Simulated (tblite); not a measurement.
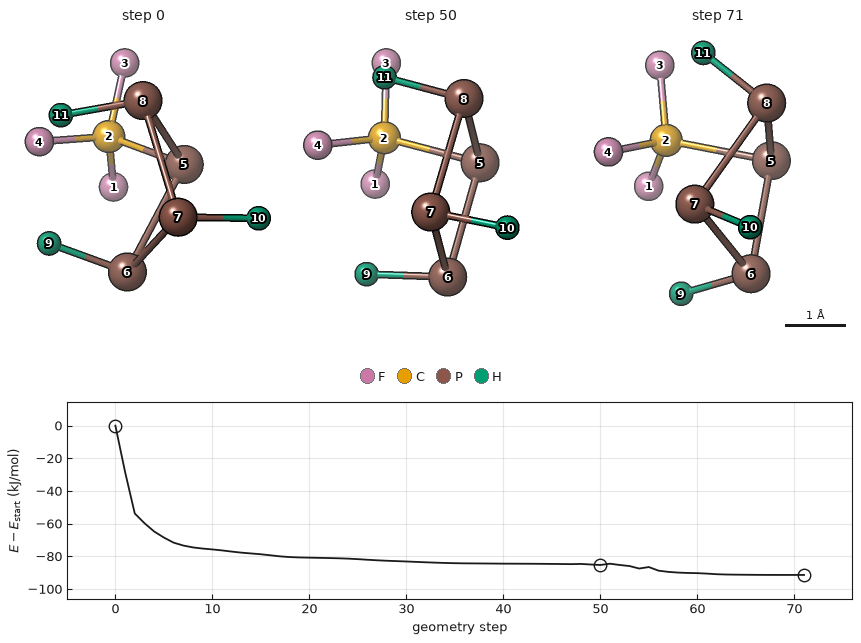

Frames of a relaxation of CH3F3P4, marked on the history of the run. Style: ball-and-stick. Shown from a free direction.

The calculation used GFN2-xTB geometry optimisation, gas phase (tblite 0.8.0). 

> What happens along the run?

Over 71 geometry steps the energy falls by 91.4 kJ/mol. The largest move after the best rigid fit is that of H10, 1.66 Å. By element the largest moves are H 1.66 Å, P 1.08 Å, F 0.70 Å, C 0.40 Å. Among the contacts that change: C2–P5 1.762 → 1.901 Å, P6–P7 2.293 → 2.215 Å, P5–P8 2.284 → 2.230 Å, P5–P6 2.271 → 2.231 Å. Among the angles between lasting bonds that change: F4–C2–P5 108.7° → 116.8°, P5–P8–P7 82.4° → 88.2°, P5–P6–P7 82.5° → 88.2°. Among other motions, torsion angles change about P5–P6 by about 65°, P5–P8 by about 65°, P7–P8 by about 60°. From step 0 to 50: H10 moves most (0.96 Å), energy −85.3 kJ/mol. From step 50 to 71: H10 moves most (0.74 Å), energy −6.10 kJ/mol.

The GFN2-xTB geometry optimisation behind this (11 atoms in its input) took 0.68 s on one thread of AMD EPYC 7B13, with a peak memory of 0.18 GiB. The host was shared with other jobs, which can slow a run.
